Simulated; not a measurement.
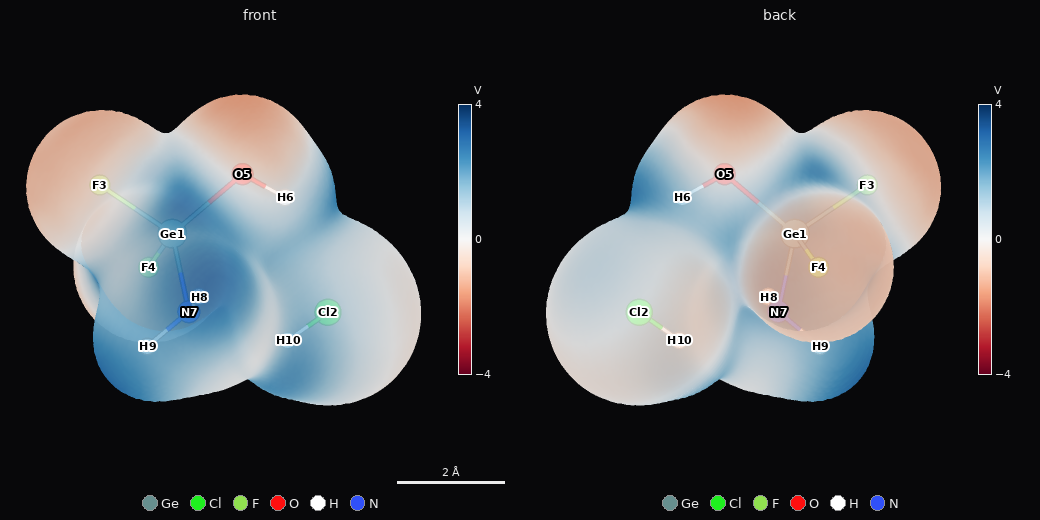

The picture shows: F2GeH3NO···HCl. The electrostatic potential painted on the density surface at 0.004 e/bohr³, seen from the front and from behind; red is negative and blue positive.

Not at a stationary point (largest force 1.2 eV/Å).

Computed with RKS PBE0/def2-SVP.

```
atom    x (Å)    y (Å)    z (Å)
  Ge   0.4079  -0.5525  -0.3444
  Cl  -1.1587  -0.6294   2.7033
   F   1.0207  -0.5882  -1.9512
   F   0.5097   1.0945   0.1312
   O  -1.2035  -1.1768  -0.4510
   H  -1.6350  -1.1363   0.4178
   N   1.4929  -1.5201   0.8345
   H   1.5589  -2.5021   0.5738
   H   2.4326  -1.1336   0.8935
   H   0.0616  -1.1525   2.5308
```

**Which sites attract a positive test charge, and which a negative one?**

A positive charge is drawn to the negative regions and a negative charge to the positive ones. The most negative region (about −1.5 V, or −35 kcal/mol for a unit charge) lies over O5, the most positive (about +2.9 V, or +67 kcal/mol for a unit charge) over Ge1, H8 and H9. Cl2 shows a σ-hole: about +0.8 V, or +18 kcal/mol for a unit charge at the tip opposite its bond, against about +0.2 V on its flanks. O5 is a likely acceptor of a hydrogen bond.

The PBE0/def2-SVP relaxation behind this (10 atoms in its input) took 68 s on 4 threads of Arm Neoverse V1, with a peak memory of 0.35 GiB. The command was `dft run input.yaml --threads 4 --pin off --max-ram 5120MiB --backend cpu --events-out ev --progress --plain --runs-dir out`. The host was shared with other jobs. The program was a development build.
